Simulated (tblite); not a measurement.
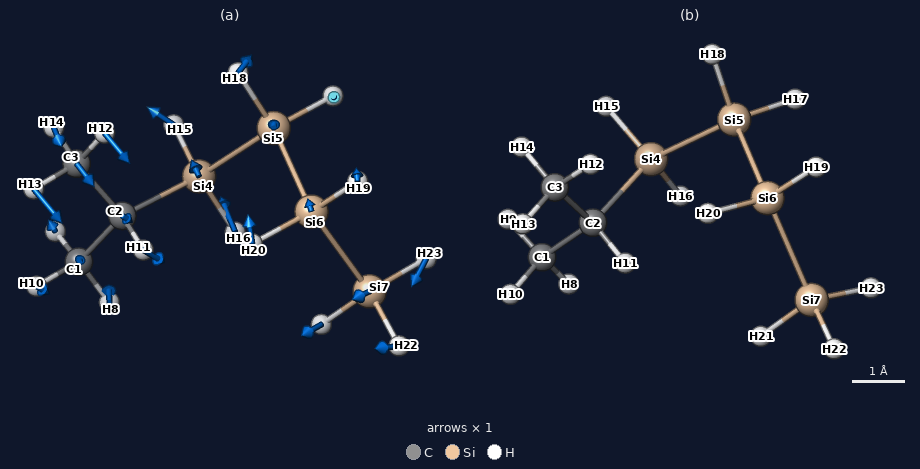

The structure of C3H16Si4 before (left) and after (right) a relaxation, at one scale. The blue arrows give the displacements, at their true length.

The picture is a ball-and-stick view, seen at a tilt.

Method: GFN2-xTB geometry optimisation, gas phase in tblite 0.8.0. 

Summarise the run.

Answer. The largest move after the best rigid fit is that of H16, 0.98 Å. Largest moves by element: H 0.98 Å, C 0.64 Å, Si 0.56 Å. Among the contacts that change: Si5–Si6 2.282 → 2.329 Å, Si7–H22 1.490 → 1.465 Å, Si6–H19 1.497 → 1.472 Å, Si4–Si5 2.295 → 2.316 Å. Bond angles that change, for instance: Si5–Si6–Si7 107.5° → 114.7°, Si4–Si5–Si6 108.7° → 114.8°, H19–Si6–H20 107.3° → 102.4°. Among other motions, groups turn about Si4–Si5 by about 30°. After 218 geometry steps the energy has fallen by 0.195 eV. The run took 4.2 s on 1 thread of Arm Neoverse N1 (shared host).
